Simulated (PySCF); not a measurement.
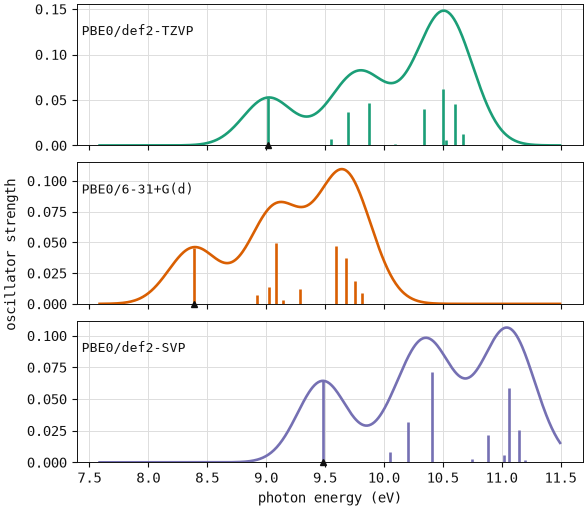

Vertical TDDFT spectra of C₄H₈F₂, SMILES CC(C)C(F)F at one geometry and several levels (PySCF 2.14.0, at a PBE0-D3(BJ)/def2-SVP geometry (no frequency check)); sticks with Gaussians of 1/e half-width 0.30 eV, the triangle marks S1, which has the same leading orbital pair at all these levels. Only the lowest states were computed, so the high end is incomplete.

### Order the levels by their S1 energy.

From lowest to highest: PBE0/6-31+G(d) 8.39 eV, PBE0/def2-TZVP 9.02 eV, PBE0/def2-SVP 9.48 eV; a spread of 1.09 eV.

Caveats, for all or some of the runs: core orbitals are frozen in the response; def2-SVP has no diffuse functions, so states with Rydberg character are missing or too high; def2-TZVP has no diffuse functions, so states with Rydberg character are missing or too high; one conformer of a flexible molecule; states above the negative HOMO energy depend on the basis.

Wall-clock times with 14 atoms in the input: TDDFT PBE0/6-31+G*, 18 s; TDDFT PBE0/def2-SVP, 18 s; TDDFT PBE0/def2-TZVP, 47 s. They ran on one thread of Arm Neoverse V2. This isn't a like-for-like benchmark. The hosts were shared with other jobs.
